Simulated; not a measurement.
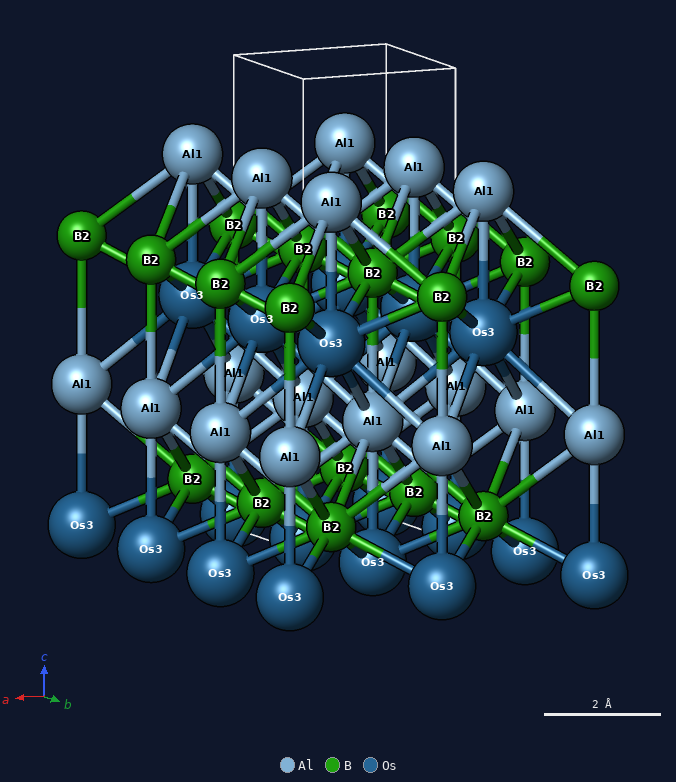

The starting structure (ball-and-stick view of the cell 2 times as large as that of the calculation, set on its symmetry axes, repeated 2 × 3 × 1, seen at an oblique angle; atoms are numbered from 1 in the order of the input). An atom can appear more than once, as a periodic image. Near neighbours in the periodic cell (some may lie outside the picture): Al has 5 B at 2.56 to 2.60 Å and 5 Os at 2.46 to 2.65 Å; B has 5 Al at 2.56 to 2.60 Å and 4 Os at 2.25 Å; Os has 5 Al at 2.46 to 2.65 Å and 4 B at 2.25 Å.

**AlOsB: geometry relaxation (part 1 of 2)**

- system: AlOsB (I4mm, 3 atoms in the cell)
- method: DFT PBE, scalar-relativistic, plane waves, PAW, no spin polarisation

Figures and captions count atoms from 1; the log counts them from 0 in places.

## Log
```
Engine: dft, aarch64-unknown-linux-gnu
Pseudopotentials: kind: paw
Pseudopotential: Al, paw, valence charge 3, recommended cutoff 420 eV (normal), Al.paw
Pseudopotential: B, paw, valence charge 3, recommended cutoff 420 eV (normal), B.paw
Pseudopotential: Os, paw, valence charge 16, recommended cutoff 420 eV (normal), Os.paw
Functional definition: PBE
  parameter kappa = 0.804
  parameter beta = 0.06672455060314922
  exchange = pbe_x(kappa = kappa, mu = beta*pi^2/3)
  correlation = pbe_c(beta = beta)
Crystal: 3 atoms, lattice volume = 34.763 Å³
Basis set: ecut = 420 eV, 681 PW (Γ), exchange–correlation on 64×64×64 points (8 copies of the dense FFT grid, shifted against one another)
Bands: 15, of which v1, the nominal top of the filled ones, is band 11 counted from 1 (10 counted from 0)
Symmetry: 8 space group operations
Space group: I4mm (ITA 107), of the structure as read, at distance tolerance 3.3e-5 Å
k-points: 641 of 8000 (time reversal used)
Non-local potential: Al, projectors of the file, l = 0: 2, l = 1: 2, l = 2: 1
Non-local potential: B, projectors of the file, l = 0: 2, l = 1: 2, l = 2: 1
Non-local potential: Os, projectors of the file, l = 0: 3, l = 1: 2, l = 2: 2, l = 3: 1
PAW form: soft (Blöchl's): semilocal exchange-correlation on the pseudo side does not see the compensation charge
PAW one-centre angular grid: Al, 110 points (default); XC on 64 Gauss nodes
PAW one-centre angular grid: B, 110 points (default); XC on 64 Gauss nodes
PAW one-centre angular grid: Os, 590 points (default); XC on 64 Gauss nodes
Initial density: superposition of atomic densities (neutral atoms: chi_scale 0, normalization atom), corrected by the library's trained network
Initial wavefunctions: pseudopotential atomic-orbital guess
Functional: x = pbe(κ = 0.804, μ = 0.2195149727645171), c = pbe(β = 0.06672455060314922)
SCF iter   1: F=—  HF=-12078.609891 eV  |F-HF|=—  |Δ(HF+E_count)|=         —  Δρ=8.24e-3  dr2=3.72e-2  ethr=1.77e-3  ⟨swp⟩=4.9  Hψ=45959  notcnv=0
preconditioner: auto → Kerker (q_TF=auto, 2.528 Å⁻¹)  [metal: Δε(μ)=0.005 eV  Ē_g=8.425 eV  σ=0.100 eV  W_gap=0.03  n_scr=10 (ndim 8)  ℏωp=23.6 eV  f_vac=0.000  D(μ)=0.13/eV (n_scr^D=0)]
SCF iter   2: F=—  HF=-12078.604436 eV  |F-HF|=—  |Δ(HF+E_count)|=   5.46e-3  Δρ=4.77e-3  dr2=1.27e-2  ethr=1.69e-4  ⟨swp⟩=1.0  Hψ=14743  notcnv=0
SCF iter   3: F=—  HF=-12078.601177 eV  |F-HF|=—  |Δ(HF+E_count)|=   3.26e-3  Δρ=9.84e-4  dr2=5.62e-4  ethr=5.76e-5  ⟨swp⟩=2.0  Hψ=13379  notcnv=0
SCF iter   4: F=—  HF=-12078.601039 eV  |F-HF|=—  |Δ(HF+E_count)|=   1.38e-4  Δρ=3.54e-4  dr2=3.38e-5  ethr=2.55e-6  ⟨swp⟩=2.2  Hψ=13009  notcnv=0
SCF iter   5: F=—  HF=-12078.601042 eV  |F-HF|=—  |Δ(HF+E_count)|=   3.60e-6  Δρ=4.86e-5  dr2=9.07e-7  ethr=1.54e-7  ⟨swp⟩=2.4  Hψ=14753  notcnv=0
SCF iter   6: F=-12078.601042 eV  HF=-12078.601042 eV  |F-HF|=2.30e-8  |Δ(HF+E_count)|=   1.44e-7  Δρ=1.05e-5  dr2=4.45e-8  ethr=4.55e-10  ⟨swp⟩=9.0  Hψ=65347  notcnv=0
SCF 1 converged in 6 iterations: F = -12078.601042 eV  dr2 = 4.45e-8
  greatest PAW one-centre occupation: 1.000 electrons in one spin orbital (limit 2), on the Os atom at site 2 (counted from 0), in its partial waves of l = 0
relax step   1: F+E_penalty+E_count = -12078.60104213 eV  Δ(F+E_penalty+E_count) = +0.000e0 eV  max|allowed force component| = 2.370e-2 eV/Å  Δτ_max = 0.0000 Å  P = -0.077 GPa  Ω = 34.763 Å³  (6 SCF iters, dr2 threshold 1.00e-7 eV, accepted)
Crystal: 3 atoms, lattice volume = 34.752 Å³
Initial density: handed on by an earlier stage of this run
Initial wavefunctions: those handed on with the density
iter 1 solved again at ethr=1.57e-7 eV; its pass at ethr=3.10e-3 eV (dr2=3.46e-5 eV) is discarded
SCF iter   1: F=—  HF=-12078.601150 eV  |F-HF|=—  |Δ(HF+E_count)|=         —  Δρ=3.30e-4  dr2=4.67e-5  ethr=1.57e-7  ⟨swp⟩=2.0  Hψ=56238  notcnv=0
preconditioner: auto → Kerker (q_TF=auto, 2.528 Å⁻¹)  [metal: Δε(μ)=0.033 eV  Ē_g=8.421 eV  σ=0.100 eV  W_gap=0.18  n_scr=10 (ndim 8)  ℏωp=23.6 eV  f_vac=0.000  D(μ)=0.14/eV (n_scr^D=0)]
SCF iter   2: F=—  HF=-12078.601147 eV  |F-HF|=—  |Δ(HF+E_count)|=   3.04e-6  Δρ=1.71e-4  dr2=1.34e-5  ethr=1.57e-7  ⟨swp⟩=2.0  Hψ=12784  notcnv=0
SCF iter   3: F=—  HF=-12078.601143 eV  |F-HF|=—  |Δ(HF+E_count)|=   4.32e-6  Δρ=2.66e-5  dr2=3.61e-7  ethr=6.11e-8  ⟨swp⟩=2.2  Hψ=13496  notcnv=0
SCF iter   4: F=-12078.601143 eV  HF=-12078.601143 eV  |F-HF|=5.59e-8  |Δ(HF+E_count)|=   1.20e-7  Δρ=9.64e-6  dr2=6.67e-8  ethr=8.44e-10  ⟨swp⟩=8.0  Hψ=54825  notcnv=0
SCF 2 converged in 4 iterations: F = -12078.601143 eV  dr2 = 6.67e-8
relax step   2: F+E_penalty+E_count = -12078.60114263 eV  Δ(F+E_penalty+E_count) = -1.005e-4 eV  max|allowed force component| = 1.835e-2 eV/Å  Δτ_max = 0.0013 Å  P = +0.050 GPa  Ω = 34.752 Å³  energy of the carried Pulay correction = +9.036e-6 eV  (4 SCF iters, dr2 threshold 1.86e-7 eV, accepted)
Crystal: 3 atoms, lattice volume = 34.765 Å³
iter 1 solved again at ethr=1.51e-8 eV; its pass at ethr=3.10e-3 eV (dr2=3.31e-6 eV) is discarded
SCF iter   1: F=—  HF=-12078.601145 eV  |F-HF|=—  |Δ(HF+E_count)|=         —  Δρ=1.06e-4  dr2=3.74e-6  ethr=1.51e-8  ⟨swp⟩=2.0  Hψ=56220  notcnv=0
preconditioner: auto → Kerker (q_TF=auto, 2.528 Å⁻¹)  [metal: Δε(μ)=0.033 eV  Ē_g=8.420 eV  σ=0.100 eV  W_gap=0.19  n_scr=10 (ndim 8)  ℏωp=23.6 eV  f_vac=0.000  D(μ)=0.14/eV (n_scr^D=0)]
SCF iter   2: F=—  HF=-12078.601152 eV  |F-HF|=—  |Δ(HF+E_count)|=   7.09e-6  Δρ=6.07e-5  dr2=1.43e-6  ethr=1.51e-8  ⟨swp⟩=1.0  Hψ=9615  notcnv=0
SCF iter   3: F=—  HF=-12078.601151 eV  |F-HF|=—  |Δ(HF+E_count)|=   4.98e-7  Δρ=8.53e-6  dr2=3.86e-8  ethr=6.50e-9  ⟨swp⟩=2.4  Hψ=13518  notcnv=0
SCF iter   4: F=-12078.601151 eV  HF=-12078.601151 eV  |F-HF|=4.13e-9  |Δ(HF+E_count)|=   1.22e-8  Δρ=3.47e-6  dr2=5.51e-9  ethr=1.37e-10  ⟨swp⟩=7.0  Hψ=47849  notcnv=0
SCF 3 converged in 4 iterations: F = -12078.601151 eV  dr2 = 5.51e-9
relax step   3: F+E_penalty+E_count = -12078.60115130 eV  Δ(F+E_penalty+E_count) = -8.673e-6 eV  max|allowed force component| = 8.753e-3 eV/Å  Δτ_max = 0.0007 Å  P = -0.006 GPa  Ω = 34.765 Å³  energy of the carried Pulay correction = -1.924e-6 eV  (4 SCF iters, dr2 threshold 3.01e-8 eV, accepted)
Crystal: 3 atoms, lattice volume = 34.767 Å³
iter 1 solved again at ethr=3.89e-9 eV; its pass at ethr=3.10e-3 eV (dr2=8.56e-7 eV) is discarded
SCF iter   1: F=—  HF=-12078.601148 eV  |F-HF|=—  |Δ(HF+E_count)|=         —  Δρ=4.99e-5  dr2=8.95e-7  ethr=3.89e-9  ⟨swp⟩=2.2  Hψ=52390  notcnv=0
preconditioner: auto → Kerker (q_TF=auto, 2.528 Å⁻¹)  [metal: Δε(μ)=0.034 eV  Ē_g=8.420 eV  σ=0.100 eV  W_gap=0.19  n_scr=10 (ndim 8)  ℏωp=23.6 eV  f_vac=0.000  D(μ)=0.15/eV (n_scr^D=0)]
SCF iter   2: F=—  HF=-12078.601155 eV  |F-HF|=—  |Δ(HF+E_count)|=   7.90e-6  Δρ=2.86e-5  dr2=3.02e-7  ethr=3.89e-9  ⟨swp⟩=1.4  Hψ=10434  notcnv=0
SCF iter   3: F=—  HF=-12078.601155 eV  |F-HF|=—  |Δ(HF+E_count)|=   8.99e-8  Δρ=4.40e-6  dr2=1.66e-8  ethr=1.37e-9  ⟨swp⟩=2.3  Hψ=13747  notcnv=0
SCF iter   4: F=-12078.601155 eV  HF=-12078.601155 eV  |F-HF|=7.55e-10  |Δ(HF+E_count)|=   3.78e-9  Δρ=1.72e-6  dr2=1.21e-9  ethr=2.18e-11  ⟨swp⟩=6.8  Hψ=45493  notcnv=0
SCF 4 converged in 4 iterations: F = -12078.601155 eV  dr2 = 1.21e-9
relax step   4: F+E_penalty+E_count = -12078.60115537 eV  Δ(F+E_penalty+E_count) = -4.062e-6 eV  max|allowed force component| = 4.842e-3 eV/Å  Δτ_max = 0.0005 Å  P = +0.013 GPa  Ω = 34.767 Å³  energy of the carried Pulay correction = -3.059e-6 eV  (4 SCF iters, dr2 threshold 4.79e-9 eV, accepted)
Initial wavefunctions: pseudopotential atomic-orbital guess (no wavefunctions were taken with the density)
iter 1 solved again at ethr=2.28e-8 eV; its pass at ethr=3.10e-3 eV (dr2=5.02e-6 eV) is discarded
SCF iter   1: F=—  HF=-12078.601144 eV  |F-HF|=—  |Δ(HF+E_count)|=         —  Δρ=5.56e-5  dr2=2.43e-8  ethr=2.28e-8  ⟨swp⟩=3.1  Hψ=72893  notcnv=0
SCF iter   2: F=—  HF=-12078.601155 eV  |F-HF|=—  |Δ(HF+E_count)|=   1.16e-5  Δρ=2.82e-5  dr2=6.43e-9  ethr=1.11e-10  ⟨swp⟩=2.0  Hψ=14159  notcnv=0
SCF iter   3: F=—  HF=-12078.601156 eV  |F-HF|=—  |Δ(HF+E_count)|=   5.64e-7  Δρ=1.39e-6  dr2=4.10e-10  ethr=2.92e-11  ⟨swp⟩=1.0  Hψ=9616  notcnv=0
SCF iter   4: F=—  HF=-12078.601156 eV  |F-HF|=—  |Δ(HF+E_count)|=  8.19e-10  Δρ=3.20e-7  dr2=3.88e-11  ethr=1.86e-12  ⟨swp⟩=2.6  Hψ=13690  notcnv=0
SCF iter   5: F=-12078.601156 eV  HF=-12078.601156 eV  |F-HF|=1.82e-12  |Δ(HF+E_count)|=  5.46e-12  Δρ=1.84e-7  dr2=1.34e-11  ethr=1.00e-12  ⟨swp⟩=5.1  Hψ=36125  notcnv=0
SCF 5 converged in 5 iterations: F = -12078.601156 eV  dr2 = 1.34e-11
relax step   5: F+E_penalty+E_count = -12078.60115593 eV  Δ(F+E_penalty+E_count) = -5.600e-7 eV  max|allowed force component| = 4.848e-3 eV/Å  Δτ_max = 0.0000 Å  P = +0.013 GPa  Ω = 34.767 Å³  stress off target by 3.52e-2 GPa  SCF on the basis re-selected at this cell (its energy is not comparable with the rows above)  (5 SCF iters)
```

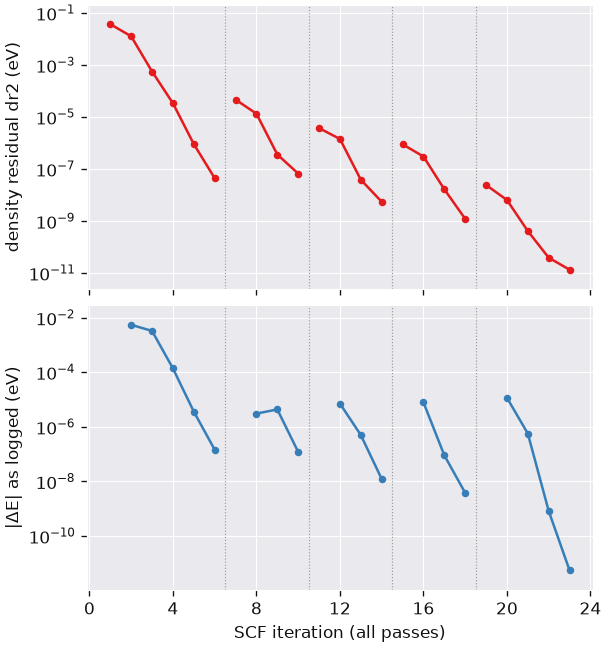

Convergence of the self-consistent field: density residual dr2 and size of the energy change against the SCF iteration. The dotted lines part the SCF passes of the relaxation: geometry steps, rejected trials and re-solves on a re-selected basis. The 5 passes take 4 to 6 iterations each, 23 in all.

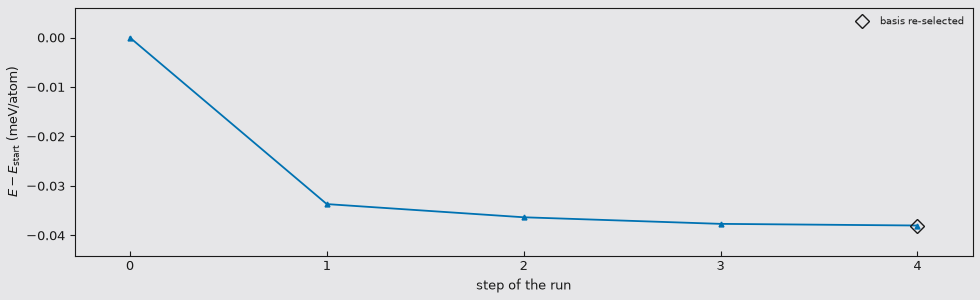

Progress of the relaxation, step by step (the first geometry is step 0 here and step 1 in the log). The atoms keep their places relative to the cell (all moves are under 0.005 Å). The space group stays I4mm (No. 107). The energy falls by next to nothing (0.0 meV per atom) in 3 geometry steps. The largest force component goes from 0.024 to 0.0048 eV/Å. Pressure: −0.08 GPa at the start and 0.01 GPa at the end. A last SCF at the same geometry on a re-selected plane-wave basis shifts the energy by next to nothing (0.0 meV per atom). (Atoms are counted from 1 in the order of the input.)

Timing: a run of the PBE cell relaxation behind this (3 atoms in its input) took 6 min of wall time on one thread of Arm Neoverse N1, with a peak memory of 0.7 GiB. The command was `dft run input.yaml --threads 1 --pin off --max-ram 2560MiB --backend cpu --events-out ev --progress --plain --runs-dir out`. The host was shared, so the time is rough. The program was a development build.
